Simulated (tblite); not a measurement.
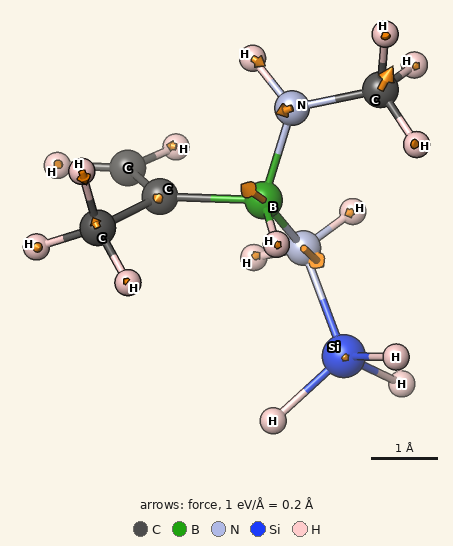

Starting geometry of C₄H₁₅BN₂Si with the computed forces as orange arrows. Style: ball-and-stick. Shown at a tilt.

The calculation used GFN2-xTB geometry optimisation, gas phase (tblite 0.8.0). 

Is this structure relaxed? If not, where do the atoms go?

It isn't relaxed: the largest force vector, on an N atom, is 3.51 eV/Å. The final displacements follow the starting forces only in part (cosine between the two patterns 0.45). Over 156 geometry steps the energy falls by 30.5 kcal/mol. An N atom moves most after the best rigid fit: 0.91 Å. By element the largest moves are N 0.91 Å, B 0.83 Å, H 0.66 Å, Si 0.42 Å, C 0.38 Å. Among the contacts that change: B–N 1.506 → 3.202 Å, B–Si 2.774 → 3.934 Å, B–N 1.484 → 1.380 Å, N–Si 1.802 → 1.721 Å. Bonds break: B–N (1.51 → 3.20 Å). Bond angles that change, for instance: C–B–N 106.2° → 120.6°, C–B–H 107.8° → 120.8°, Si–N–H 105.8° → 118.0°. Among other motions, groups turn about C–C by about 30°. The run took 1.1 s on 1 thread of Arm Neoverse V2, with other jobs on the host.
